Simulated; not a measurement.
# A hypothetical structure for ZrCuGePb

This structure for ZrCuGePb is made up. Its elements were placed in a known structure type with a cell scaled to their sizes. What cell does the guess relax to, and how far off was it?

Program: an electronic-structure code. Level of theory: DFT, PBE, plane-wave PAW, files of the set soft_1, scalar-relativistic, ferromagnetic start, cell and ions relaxed at zero pressure; PAW set soft_1, in the first sound run; inputs show where later runs differ. Results are calculated unless marked as measured.

## Step 1: The structure

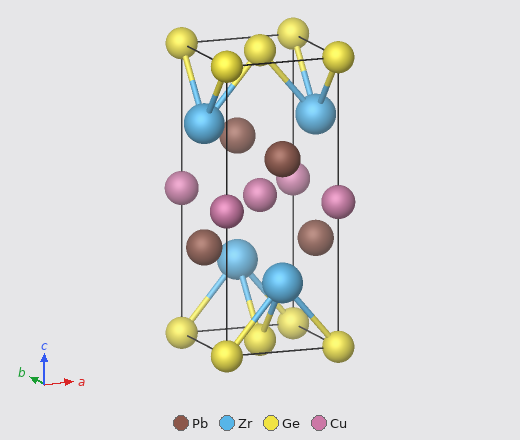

The cell as given, slightly off an axis (lead brown, zirconium blue, germanium yellow, copper pink). Some periodic images of atoms are drawn too.

## Step 2: Relaxing cell and atoms

The guessed cell has no reason to be at equilibrium. It is relaxed with the atoms, within the space group of the guess.

Contents of input.yaml:

```yaml
crystal:
  lattice:
    - [3.977, 0.0, 0.0]
    - [0.0, 3.977, 0.0]
    - [0.0, 0.0, 9.796]
  atoms:
    - { symbol: Pb, position: [0.5, 0.0, 0.6645] }
    - { symbol: Pb, position: [0.0, 0.5, 0.3355] }
    - { symbol: Zr, position: [0.5, 0.0, 0.237] }
    - { symbol: Zr, position: [0.0, 0.5, 0.763] }
    - { symbol: Ge, position: [0.0, 0.0, 0.0] }
    - { symbol: Ge, position: [0.5, 0.5, 0.0] }
    - { symbol: Cu, position: [0.0, 0.0, 0.5], spin: 0.6 }
    - { symbol: Cu, position: [0.5, 0.5, 0.5], spin: 0.6 }
magnetization:
  spin_polarized: true
kpoints:
  mp_grid: { grid: [7, 7, 3] }
scf:
  occupations: { method: fermi_dirac, width: 0.05 }
hamiltonian:
  xc: pbe
  pseudopotentials: { kind: paw, paw: { folder: soft_1 } }
relax:
  f_tol: 0.015
  max_steps: 70
  cell: {}
output:
  forces: true
  stress: true
```

The run is started by

```sh
$ dft run input.yaml --threads 4 --pin off --max-ram 10240MiB --backend cpu --events-out ev --progress --plain --runs-dir out
```

Numbers of over 12 decimals in the logs are rounded to 6 here.

What it wrote:

```text
Engine: dft, x86_64-unknown-linux-gnu
Pseudopotentials: kind: paw
Pseudopotential: Pb, paw, valence charge 14, recommended cutoff 420 eV (normal), soft_1/Pb.paw
Pseudopotential: Zr, paw, valence charge 12, recommended cutoff 420 eV (normal), soft_1/Zr.paw
Pseudopotential: Ge, paw, valence charge 14, recommended cutoff 420 eV (normal), soft_1/Ge.paw
Pseudopotential: Cu, paw, valence charge 19, recommended cutoff 420 eV (normal), soft_1/Cu.paw
Functional definition: PBE
  parameter kappa = 0.804
  parameter beta = 0.066725
  exchange = pbe_x(kappa = kappa, mu = beta*pi^2/3)
  correlation = pbe_c(beta = beta)
Crystal: 8 atoms, lattice volume = 154.939 Å³
Basis set: ecut = 420 eV, 3033 PW (Γ), exchange–correlation on 54×54×144 points (8 copies of the dense FFT grid, shifted against one another)
Bands: 72, of which v1, the nominal top of the filled ones, is band 59 counted from 1 (58 counted from 0)
Symmetry: 16 space group operations
Space group: P4/nmm (ITA 129), of the structure as read, at distance tolerance 5.4e-5 Å
Magnetic group: BNS 129.411 (UNI 1071), of the structure as read, at distance tolerance 5.4e-5 Å
k-points: 20 of 147
Non-local potential: Pb, projectors of the file, l = 0: 2, l = 1: 2, l = 2: 2, l = 3: 1
Non-local potential: Zr, projectors of the file, l = 0: 3, l = 1: 2, l = 2: 2, l = 3: 1
Non-local potential: Ge, projectors of the file, l = 0: 2, l = 1: 2, l = 2: 3, l = 3: 1
Non-local potential: Cu, projectors of the file, l = 0: 3, l = 1: 2, l = 2: 3, l = 3: 1
PAW form: soft (Blöchl's): semilocal exchange-correlation on the pseudo side does not see the compensation charge
PAW one-centre angular grid: Pb, 590 points (default); XC on 64 Gauss nodes
PAW one-centre angular grid: Zr, 590 points (default); XC on 64 Gauss nodes
PAW one-centre angular grid: Ge, 590 points (default); XC on 64 Gauss nodes
PAW one-centre angular grid: Cu, 590 points (default); XC on 64 Gauss nodes
Initial density: superposition of atomic densities (chi_scale 0.1, normalization cell, long waves kept (reshape's long-wave potential 0.50 eV rms))
Starting moments: Σ|m| = 1.2 μB on 2 of 8 sites
Initial wavefunctions: pseudopotential atomic-orbital guess
Functional: x = pbe(κ = 0.804, μ = 0.219515), c = pbe(β = 0.066725)
SCF iter   1: F=—  HF=-54047.019183 eV  |F-HF|=—  |Δ(HF+E_count)|=         —  Δρ=3.57e-1 (↑2.70e-1 ↓3.57e-1)  dr2=9.62e2  dr2_m=2.86e0  M=2.671 μB ∫|m|=2.980 μB  β_m=1.00  ethr=3.10e-3  ⟨swp⟩=6.6  Hψ=10963  notcnv=0
preconditioner: auto → Kerker (q_TF=auto, 2.607 Å⁻¹)  [metal: Δε(μ)=0.010 eV  Ē_g=13.172 eV  σ=0.050 eV  W_gap=0.05  n_scr=56 (ndim 8)  ℏωp=27.7 eV  f_vac=0.000  D(μ)=13.76/eV (n_scr^D=168)]
spin=Collinear: Kerker preconditioning applied to the charge; magnetization (m = ρ↑ − ρ↓) channel mixes plain (no charge-response kernel on spin).
SCF iter   2: F=—  HF=-54059.029651 eV  |F-HF|=—  |Δ(HF+E_count)|=    1.20e1  Δρ=2.30e-1 (↑8.29e-2 ↓2.30e-1)  dr2=7.89e1  dr2_m=8.73e0  M=0.031 μB ∫|m|=0.168 μB  β_m=0.30  ethr=3.10e-3  ⟨swp⟩=4.6  Hψ=7939  notcnv=0  defer=57
SCF iter   3: F=—  HF=-54029.809862 eV  |F-HF|=—  |Δ(HF+E_count)|=    2.92e1  Δρ=1.23e-1 (↑2.78e-2 ↓1.23e-1)  dr2=2.11e1  dr2_m=4.00e0  M=0.034 μB ∫|m|=0.155 μB  β_m=0.30  ethr=3.10e-3  ⟨swp⟩=4.0  Hψ=7854  notcnv=0  defer=138
SCF iter   4: F=—  HF=-54028.958847 eV  |F-HF|=—  |Δ(HF+E_count)|=   8.51e-1  Δρ=8.58e-2 (↑8.58e-2 ↓3.31e-2)  dr2=2.55e1  dr2_m=1.06e0  M=0.441 μB ∫|m|=0.491 μB  β_m=0.30  ethr=3.10e-3  ⟨swp⟩=4.0  Hψ=7453  notcnv=0  defer=151
SCF iter   5: F=—  HF=-54028.683284 eV  |F-HF|=—  |Δ(HF+E_count)|=   2.76e-1  Δρ=8.50e-2 (↑2.70e-2 ↓8.50e-2)  dr2=1.17e1  dr2_m=1.28e0  M=0.021 μB ∫|m|=0.090 μB  β_m=0.30  ethr=3.10e-3  ⟨swp⟩=4.0  Hψ=7449  notcnv=0  defer=114
SCF iter   6: F=—  HF=-54026.376657 eV  |F-HF|=—  |Δ(HF+E_count)|=    2.31e0  Δρ=3.51e-2 (↑7.99e-3 ↓3.51e-2)  dr2=1.14e0  dr2_m=6.12e-1  M=0.026 μB ∫|m|=0.091 μB  β_m=0.30  ethr=3.10e-3  ⟨swp⟩=2.2  Hψ=6061  notcnv=0  defer=146
SCF iter   7: F=—  HF=-54026.323643 eV  |F-HF|=—  |Δ(HF+E_count)|=   5.30e-2  Δρ=2.74e-2 (↑3.81e-3 ↓2.74e-2)  dr2=7.92e-1  dr2_m=3.20e-1  M=0.018 μB ∫|m|=0.069 μB  β_m=0.30  ethr=9.70e-4  ⟨swp⟩=2.0  Hψ=4418  notcnv=0  defer=136
SCF iter   8: F=—  HF=-54026.179191 eV  |F-HF|=—  |Δ(HF+E_count)|=   1.44e-1  Δρ=1.35e-2 (↑1.35e-2 ↓7.99e-3)  dr2=2.43e-2  dr2_m=1.61e-1  M=0.018 μB ∫|m|=0.061 μB  β_m=0.30  ethr=6.72e-4  ⟨swp⟩=2.3  Hψ=3920  notcnv=0  defer=136
Mixer restart at iter 8: flushing history
spin-set hold released at iteration 8 (site moments contracting): the magnetisation degrees of freedom join the quasi-Newton model from the next iteration; the mixer history was flushed
SCF iter   9: F=—  HF=-54026.199831 eV  |F-HF|=—  |Δ(HF+E_count)|=   2.06e-2  Δρ=1.21e-2 (↑1.21e-2 ↓3.75e-3)  dr2=6.60e-2  dr2_m=8.56e-2  M=0.013 μB ∫|m|=0.048 μB  β_m=0.65  ethr=2.06e-5  ⟨swp⟩=2.0  Hψ=4601  notcnv=0  defer=137
SCF iter  10: F=—  HF=-54026.270968 eV  |F-HF|=—  |Δ(HF+E_count)|=   7.11e-2  Δρ=9.21e-3 (↑7.04e-3 ↓9.21e-3)  dr2=2.45e-1  dr2_m=1.72e-3  M=0.000 μB ∫|m|=0.011 μB  β_m=0.48  ethr=2.06e-5  ⟨swp⟩=2.7  Hψ=5652  notcnv=0  defer=137
SCF iter  11: F=—  HF=-54026.209544 eV  |F-HF|=—  |Δ(HF+E_count)|=   6.14e-2  Δρ=5.05e-4 (↑4.88e-4 ↓5.05e-4)  dr2=1.90e-3  dr2_m=1.37e-4  M=-0.002 μB ∫|m|=0.005 μB  β_m=0.49  ethr=2.06e-5  ⟨swp⟩=2.0  Hψ=6059  notcnv=0  defer=138
SCF iter  12: F=—  HF=-54026.211406 eV  |F-HF|=—  |Δ(HF+E_count)|=   1.86e-3  Δρ=4.60e-4 (↑1.93e-4 ↓4.60e-4)  dr2=5.01e-4  dr2_m=6.60e-5  M=-0.000 μB ∫|m|=0.005 μB  β_m=0.74  ethr=1.61e-6  ⟨swp⟩=2.0  Hψ=3481  notcnv=0  defer=138
SCF iter  13: F=—  HF=-54026.212014 eV  |F-HF|=—  |Δ(HF+E_count)|=   6.08e-4  Δρ=2.17e-4 (↑5.56e-5 ↓2.17e-4)  dr2=1.03e-4  dr2_m=1.26e-5  M=0.000 μB ∫|m|=0.001 μB  β_m=0.87  ethr=4.25e-7  ⟨swp⟩=2.1  Hψ=4584  notcnv=0  defer=138
SCF iter  14: F=—  HF=-54026.211995 eV  |F-HF|=—  |Δ(HF+E_count)|=   1.90e-5  Δρ=7.65e-5 (↑7.65e-5 ↓7.35e-5)  dr2=4.06e-5  dr2_m=7.38e-9  M=-0.000 μB ∫|m|=0.000 μB  β_m=0.94  ethr=8.74e-8  ⟨swp⟩=2.0  Hψ=3338  notcnv=0  defer=138
SCF iter  15: F=—  HF=-54026.211995 eV  |F-HF|=—  |Δ(HF+E_count)|=   4.69e-7  Δρ=5.91e-5 (↑5.91e-5 ↓5.90e-5)  dr2=2.52e-5  dr2_m=3.39e-10  M=-0.000 μB ∫|m|=0.000 μB  β_m=0.86  ethr=3.44e-8  ⟨swp⟩=2.0  Hψ=3142  notcnv=0  defer=138
SCF iter  16: F=—  HF=-54026.211993 eV  |F-HF|=—  |Δ(HF+E_count)|=   1.84e-6  Δρ=2.10e-5 (↑1.53e-5 ↓2.10e-5)  dr2=2.35e-6  dr2_m=1.32e-8  M=0.000 μB ∫|m|=0.000 μB  β_m=0.70  ethr=2.13e-8  ⟨swp⟩=2.0  Hψ=3488  notcnv=0  defer=138
[...]
relax step   5: F+E_penalty+E_count = -54026.92261793 eV  Δ(F+E_penalty+E_count) = -1.223e-3 eV  max|allowed force component| = 1.974e-2 eV/Å  Δτ_max = 0.0100 Å  P = -0.003 GPa  Ω = 156.008 Å³  energy of the carried Pulay correction = -3.080e-4 eV  (5 SCF iters, dr2 threshold 4.54e-7 eV, accepted)
[...]
relax step   6: F+E_penalty+E_count = -54026.92272329 eV  Δ(F+E_penalty+E_count) = -1.054e-4 eV  max|allowed force component| = 2.330e-3 eV/Å  Δτ_max = 0.0031 Å  P = -0.008 GPa  Ω = 156.009 Å³  energy of the carried Pulay correction = -3.083e-4 eV  (6 SCF iters, dr2 threshold 2.44e-8 eV, accepted)
Basis set: ecut = 420 eV, 3055 PW (Γ), exchange–correlation on 60×60×128 points (8 copies of the dense FFT grid, shifted against one another)
Initial wavefunctions: pseudopotential atomic-orbital guess (no wavefunctions were taken with the density)
iter 1 solved again at ethr=1.26e-7 eV; its pass at ethr=3.10e-3 eV (dr2=1.49e-4 eV) is discarded
SCF iter   1: F=—  HF=-54026.919083 eV  |F-HF|=—  |Δ(HF+E_count)|=         —  Δρ=3.92e-4 (↑3.92e-4 ↓3.92e-4)  dr2=2.20e-5  dr2_m=7.24e-13  M=-0.000 μB ∫|m|=0.000 μB  β_m=0.30  ethr=1.26e-7  ⟨swp⟩=3.3  Hψ=18838  notcnv=0
preconditioner: auto → Kerker (q_TF=auto, 2.604 Å⁻¹)  [metal: Δε(μ)=0.082 eV  Ē_g=16.268 eV  σ=0.050 eV  W_gap=0.39  n_scr=54 (ndim 8)  ℏωp=29.4 eV  f_vac=0.000  D(μ)=2.58/eV (n_scr^D=16)]
spin=Collinear: Kerker preconditioning applied to the charge; magnetization (m = ρ↑ − ρ↓) channel mixes plain (no charge-response kernel on spin).
SCF iter   2: F=—  HF=-54026.921088 eV  |F-HF|=—  |Δ(HF+E_count)|=   2.00e-3  Δρ=2.76e-4 (↑2.76e-4 ↓2.76e-4)  dr2=1.09e-5  dr2_m=3.71e-13  M=-0.000 μB ∫|m|=0.000 μB  β_m=0.64  ethr=1.86e-8  ⟨swp⟩=1.9  Hψ=3060  notcnv=0
SCF iter   3: F=—  HF=-54026.923014 eV  |F-HF|=—  |Δ(HF+E_count)|=   1.93e-3  Δρ=4.39e-5 (↑4.39e-5 ↓4.39e-5)  dr2=7.28e-6  dr2_m=3.52e-14  M=-0.000 μB ∫|m|=0.000 μB  β_m=0.46  ethr=9.21e-9  ⟨swp⟩=2.0  Hψ=3700  notcnv=0
SCF iter   4: F=—  HF=-54026.923012 eV  |F-HF|=—  |Δ(HF+E_count)|=   1.86e-6  Δρ=5.31e-6 (↑5.31e-6 ↓5.31e-6)  dr2=7.29e-8  dr2_m=2.97e-14  M=-0.000 μB ∫|m|=0.000 μB  β_m=0.53  ethr=6.17e-9  ⟨swp⟩=2.0  Hψ=3440  notcnv=0
SCF iter   5: F=—  HF=-54026.923012 eV  |F-HF|=—  |Δ(HF+E_count)|=   4.73e-7  Δρ=1.15e-6 (↑1.15e-6 ↓1.15e-6)  dr2=2.28e-8  dr2_m=2.05e-15  M=-0.000 μB ∫|m|=0.000 μB  β_m=0.73  ethr=6.18e-11  ⟨swp⟩=2.0  Hψ=3446  notcnv=0
SCF iter   6: F=—  HF=-54026.923012 eV  |F-HF|=—  |Δ(HF+E_count)|=   3.14e-9  Δρ=4.79e-7 (↑4.79e-7 ↓4.78e-7)  dr2=5.34e-9  dr2_m=4.99e-16  M=0.000 μB ∫|m|=0.000 μB  β_m=0.67  ethr=1.94e-11  ⟨swp⟩=2.1  Hψ=3467  notcnv=0
SCF iter   7: F=—  HF=-54026.923031 eV  |F-HF|=—  |Δ(HF+E_count)|=   1.87e-5  Δρ=6.27e-7 (↑6.27e-7 ↓6.27e-7)  dr2=2.86e-9  dr2_m=2.47e-16  M=0.000 μB ∫|m|=0.000 μB  β_m=0.65  ethr=4.53e-12  ⟨swp⟩=3.0  Hψ=5302  notcnv=0
SCF iter   8: F=—  HF=-54026.923031 eV  |F-HF|=—  |Δ(HF+E_count)|=  8.80e-10  Δρ=3.90e-7 (↑3.90e-7 ↓3.90e-7)  dr2=1.50e-9  dr2_m=1.09e-16  M=0.000 μB ∫|m|=0.000 μB  β_m=0.83  ethr=2.42e-12  ⟨swp⟩=1.0  Hψ=2880  notcnv=0
SCF iter   9: F=-54026.923031 eV  HF=-54026.923031 eV  |F-HF|=7.28e-12  |Δ(HF+E_count)|=  4.37e-10  Δρ=1.15e-7 (↑1.15e-7 ↓1.15e-7)  dr2=7.25e-11  dr2_m=1.70e-17  M=-0.000 μB ∫|m|=0.000 μB  ethr=1.00e-12  ⟨swp⟩=3.0  Hψ=9846  notcnv=0
the starting moments were not kept: the SCF closed with an absolute magnetisation of 2.8e-9 μB, where they sum to 1.2 μB in size (2 sites). That is at most 0.1 of that sum. Measured as dr2_m measures the in/out step, that magnetisation stands 6.0e-19 eV from none, at or under the dr2_threshold of 8.0e-11 eV: it is no larger than a step whose dr2_m would equal this threshold.
SCF 7 converged in 9 iterations: F = -54026.923031 eV  dr2 = 7.25e-11
relax step   7: F+E_penalty+E_count = -54026.92303082 eV  Δ(F+E_penalty+E_count) = -3.075e-4 eV  max|allowed force component| = 2.426e-3 eV/Å  Δτ_max = 0.0000 Å  P = -0.013 GPa  Ω = 156.009 Å³  stress off target by 1.58e-2 GPa  SCF on the basis re-selected at this cell (its energy is not comparable with the rows above)  (9 SCF iters)
basis re-selected at this cell: Δ(F+E_penalty+E_count) = -3.075e-4 eV, ΔP = -0.005 GPa vs the last step (what re-selecting the basis moved, of the pressure what is left beyond the Pulay correction that the steps carried, after the strain that the cell walked since its last selection, with what the two solves' SCF thresholds leave and, on support functions, any second-order correction that the steps lacked; it is no measure of the basis error at this ecutwfc). The dense FFT grid was sized anew with the basis: this SCF ran on 30×30×64 points, the steps before it on 27×27×72, so part of this shift can come from that change (see relax.cell in the input reference). [rest of the remark cut]
SCF converged after 9 iterations
Magnetization: -0.0000 μB (59.0000 up, 59.0000 down)
Absolute magnetization: 0.0000 μB (∫|ρ↑−ρ↓|, with the PAW one-centre terms)
Spin contamination: 0.0000 ħ² per cell (⟨S²⟩ above its minimum at these occupations)
Per-site moments (μB) at R_I (Å): [(5.127511246707209e-11, 1.116745), (5.1275105013775615e-11, 1.116745), (-6.897377248914046e-11, 1.209856), (-6.89736936057921e-11, 1.209856), (-2.0442842917827516e-10, 1.188807), (-2.0442807416991063e-10, 1.188807), (1.94385422813501e-10, 1.116745), (1.9438579568097323e-10, 1.116745)]
Free energy (F): -54026.923031 eV
Harris-Foulkes:  -54026.923031 eV  (|F-HF|=7.28e-12)
Internal energy: -54026.900343 eV  (E = F + TS)
E sigma→0 (E₀):  -54026.911687 eV
Entropy (-TS):   -0.022687 eV (-2.836 meV/atom)
Fermi energy:    13.639900 eV
--- Per-component energies (eV) ---
  E_band       = -1182.389902
  E_kinetic    = 1932.796462
  E_local      = -18877.631948  (includes V_loc(G=0)·N_el)
  E_nonlocal   = 2981.966733
  E_hartree    = 8271.876815
  E_xc         = -1000.043855
  E_vxc        = -948.219776  (∫ρ·V_xc dr)
  E_paw        = -34383.827762  (= ΣΔE_a)
  E_vpaw       = -2815.055731  (= ΣTr[D̂ρ^β])
  E_aug_tail   = 0.001683  (compensation charges beyond the density's cutoff)
  E_ewald      = -12952.038471
  E_smearing   = -0.022687  (= −TS)
  E_closure    = -0.000000  (closes the sum)
  Σ components = -54026.923031   (vs F -54026.923031, Δ=0.00e0)
--- Forces (eV/Å), atoms counted from 1 ---
  atom   1  Pb    -0.00000000     0.00000000    -0.00242606
  atom   2  Pb    -0.00000000     0.00000000     0.00242606
  atom   3  Zr    -0.00000000     0.00000000    -0.00166796
  atom   4  Zr    -0.00000000     0.00000000     0.00166796
  atom   5  Ge     0.00000000     0.00000000    -0.00000000
  atom   6  Ge     0.00000000     0.00000000     0.00000000
  atom   7  Cu     0.00000000     0.00000000     0.00000000
  atom   8  Cu     0.00000000     0.00000000     0.00000000
  max |Σ_I F_I| component: 5.55e-17 eV/Å
--- Stress (GPa, compression-positive) ---
       -0.015799       0.000000       0.000000
        0.000000      -0.015799       0.000000
        0.000000       0.000000      -0.006844
  P = ⅓ Tr σ = -0.0128 GPa (-0.128 kbar)
--- Relaxed structure (6 steps of the walk, 6 accepted, 1 SCFs on fresh bases) ---
  F+E_penalty+E_count = -54026.92303082 eV   max|allowed force component| = 2.426e-3 eV/Å   (the final SCF, on the basis selected at the relaxed cell)
  cell:  # Å, volume = 156.0092 Å³
    - [4.075702, 0, 0.0]
    - [0, 4.075702, 0.0]
    - [0.0, 0.0, 9.391725]
  atoms:
    - { symbol: Pb, position: [0.5, 0.0, 0.689768] }
    - { symbol: Pb, position: [0, 0.5, 0.310232] }
    - { symbol: Zr, position: [0.5, 0, 0.224602] }
    - { symbol: Zr, position: [0, 0.5, 0.775398] }
    - { symbol: Ge, position: [0, 0, 0] }
    - { symbol: Ge, position: [0.5, 0.5, 0] }
    - { symbol: Cu, position: [0, 0, 0.5] }
    - { symbol: Cu, position: [0.5, 0.5, 0.5] }
```

Elapsed: 38 s, on 4 threads of INTEL XEON PLATINUM 8581C at 2.10GHz (Emerald Rapids), shared host; peak memory 0.87 GiB; 2.2 min of CPU time.

Step by step:

```
step  energy less that of the first step (eV)  largest force component (eV/Å)  pressure (GPa)  volume (Å³)
   1                                   0.0000                          1.8113            3.33       154.94
   2                                  -0.6435                          0.5244            1.65       154.48
   3                                  -0.6958                          0.1102            1.75       153.32
   4                                  -0.7094                          0.0853           -0.04       156.11
   5                                  -0.7106                          0.0197            0.00       156.01
   6                                  -0.7107                          0.0023           -0.01       156.01
  7*                                  -0.7110                          0.0024           -0.01       156.01
```

Relaxation steps marked * repeat the geometry before them on a plane-wave basis chosen anew for their cell, so energy and pressure can jump there.

The run keeps the 16 symmetry operations that it works with, so distortions that break them were not tested.

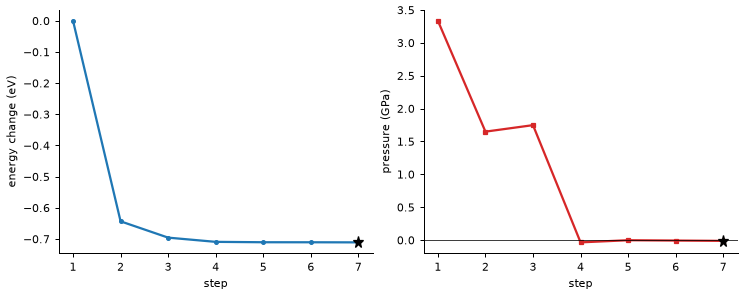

Energy and pressure along the relaxation. Stars mark steps on a basis chosen anew.

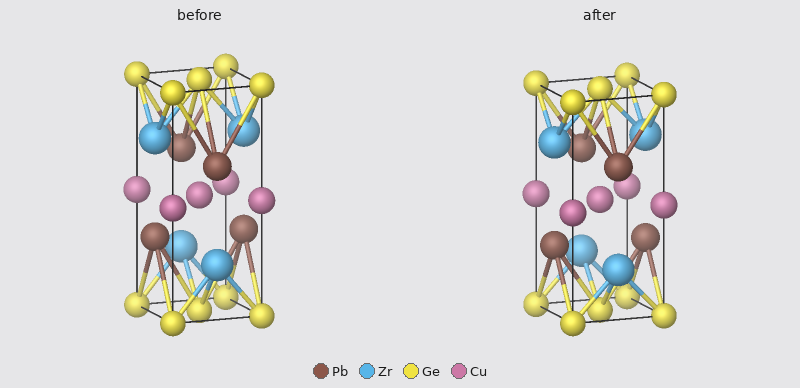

The structure before and after the relaxation, drawn at the same scale.

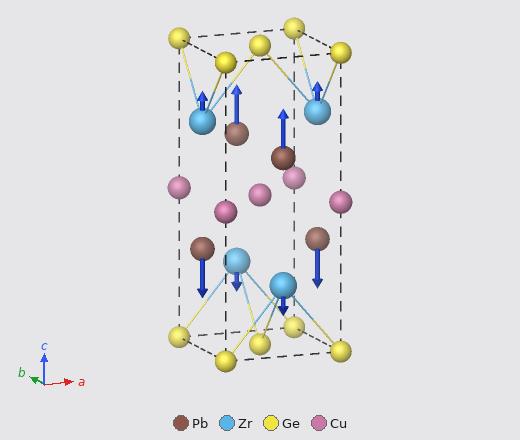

Displacements in the relaxation, exaggerated, measured against the changing cell; the longest in the cell stands for 0.24 Å. Some periodic images of atoms are drawn too.

```
conventional cell, symmetrised  before  after  change
                         a (Å)   3.977  4.076  +2.5 %
                         b (Å)   3.977  4.076  +2.5 %
                         c (Å)   9.796  9.392  -4.1 %
              volume (Å³/atom)   19.37  19.50  +0.7 %
```

The atoms that moved most (Å, as changes of fractional coordinates times the final cell):

```
atom     dx     dy      dz  length
 Pb2  0.000  0.000  -0.237   0.237
 Pb1  0.000  0.000   0.237   0.237
 Zr3  0.000  0.000  -0.116   0.116
 Zr4  0.000  0.000   0.116   0.116
```

This step gave:

| Quantity | Value |
| --- | --- |
| free energy | -54026.9230 eV |
| energy at zero smearing | -54026.9117 eV |
| smearing term TS | 0.02269 eV |
| Fermi energy | 13.64 eV |
| electrons | 118 |
| symmetry operations | 16 |
| pressure | -0.01281 GPa |

Shortest distances by pair of elements, guess and relaxed (not always the same contact):

```
 pair  guess (Å)  relaxed (Å)
Cu–Pb      2.559        2.707
Ge–Ge      2.812        2.882
Cu–Cu      2.812        2.882
Ge–Zr      3.057        2.933
Pb–Zr      2.973        2.992
```

The relaxation ends with a largest force component of 0.0024 eV/Å and a pressure of -0.01 GPa. The starting moments have collapsed: the run ends non-magnetic.

(Continued in part 2 of 2.)

[Logs are printed without paths, hosts, clocks, repeated set-up lines and the standing remarks that a program may print on its own settings, such as how far it seeks lower states.]

[Hosts, paths, dates, database ids (printed as entryN), source tags and the programs' standing remarks are cut or masked in the printed files.]
